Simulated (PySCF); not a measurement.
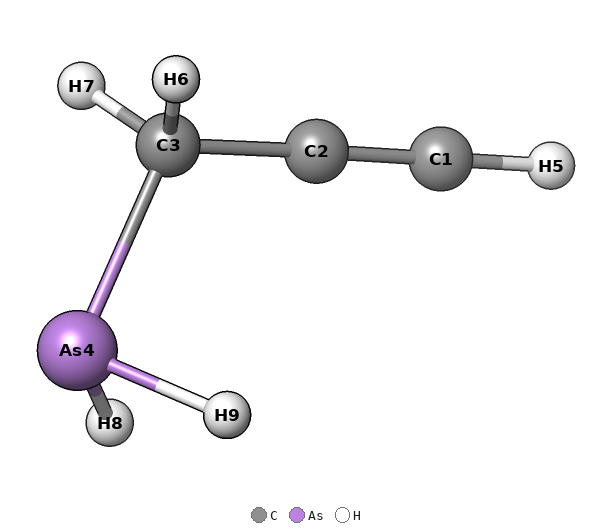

Computed geometry: PBE0-D3(BJ)/def2-SVP optimisation. No frequency run is at hand to confirm it as a minimum. Level of theory: B3LYP/pcJ-1 (pcSseg-1 on As) indirect spin-spin coupling, non-relativistic, gas phase (PySCF 2.14.0). Isotopes: 13C, 1H.

Give the spin–spin coupling constants of these pairs, with the number of bonds between them: C1/H5, C3/H6, C1/C3, C2/H5, C2/H7, C3/H9, C3/H8, C2/H8, H6/H9, H7/H8, H7/H9.

```tsv
pair	bonds apart	J (Hz)
C1, H5	1	274.2
C3, H6	1	146.4
C1, C3	2	13.0
C2, H5	2	53.6
C2, H7	2	−9.4
C3, H9	2	−1.7
C3, H8	2	−1.7
C2, H8	3	4.7
H6, H9	3	1.6
H7, H8	3	1.6
H7, H9	3	13.0
```

Timing: the PySCF run behind this (9 atoms in its input) needed 28 s (wall time) on one thread (processor not recorded).
